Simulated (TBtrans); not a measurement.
# What passes: Ru chain with one bond drawn out by 0.3 Å

The transmission of a Ru chain with one bond drawn out by 0.3 Å, at zero bias (PBE in SIESTA and TBtrans, DZP basis). The grey steps count the channels that the perfect lead has open at each energy, the most that could pass. The atoms stand where they were built, without relaxation. Both spins are treated alike.

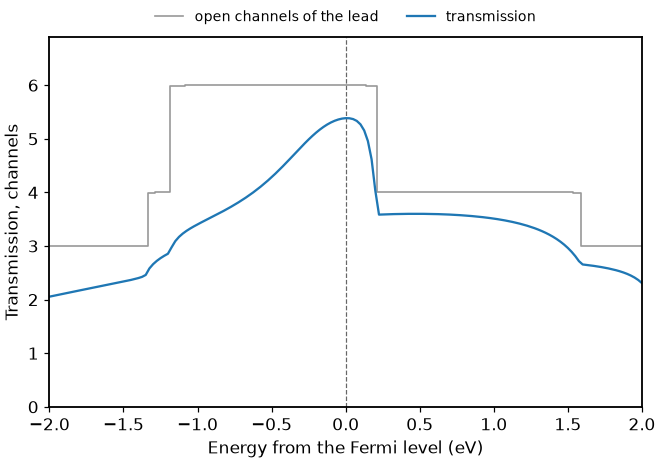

At the Fermi level the lead offers six channels for each spin, of which 5.38 get through. That makes a conductance of 5.38 G₀ (G₀ = 2e²/h). The leads are straight, evenly spaced chains, which a free chain of such atoms needn't be.

Unless a measurement is named, the values are calculated.

Run time: 7.7 s on 2 MPI ranks of Arm Neoverse N1, shared host (TBtrans, transmission, PBE, Ru, 12 atoms, k-mesh 1×1×2, basis DZP, transverse mesh 1×1). The earlier runs whose files it reads are not counted.
